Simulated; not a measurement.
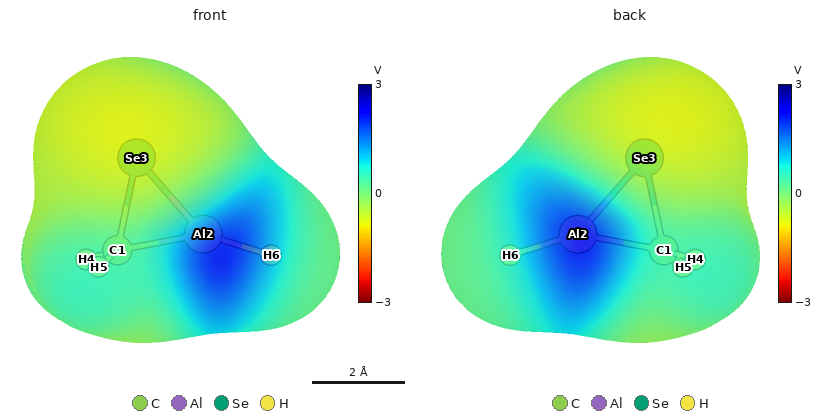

CH3AlSe. The electrostatic potential painted on the density surface at 0.001 e/bohr³, seen from the front and from behind; the colour scale runs from red (negative) to blue (positive).

These are results of UKS PBE0-D4/def2-SVP, not measurements.

Input

```
crystal:
  periodic: [false, false, false]
  atoms:
    - { symbol: C, position_ang: [-0.26657, 0.01944, -0.78144] }
    - { symbol: Al, position_ang: [0.26342, 0.40143, 1.05081] }
    - { symbol: Se, position_ang: [0.49561, -1.73049, 0.33832] }
    - { symbol: H, position_ang: [-1.26978, -0.26658, -1.09637] }
    - { symbol: H, position_ang: [0.38497, 0.10094, -1.65093] }
    - { symbol: H, position_ang: [0.39235, 1.47526, 2.1396] }
magnetization:
  spin_polarized: true
basis:
  gaussian: { orbitals: def2-SVP }
hamiltonian:
  xc: pbe0
  dispersion: d4
relax:
  f_tol: 0.02
  max_steps: 50
output:
  orbitals: {}
```

Launched as:

```sh
dft run input.yaml --threads 2 --pin off --max-ram 3072MiB --backend cpu --events-out ev --progress --plain --runs-dir out
```

The fields are those of the relaxed geometry.

Describe the electrostatic potential map.

The most negative region (about −0.8 V) lies over Se3, the most positive (about +2.1 V) over Al2.

The PBE0-D4/def2-SVP relaxation behind this (6 atoms in its input) took 11 s of wall time on 2 threads of Intel Xeon Platinum 8488C (Sapphire Rapids), with a peak memory of 0.24 GiB. The host was shared with other jobs. The program was a development build.
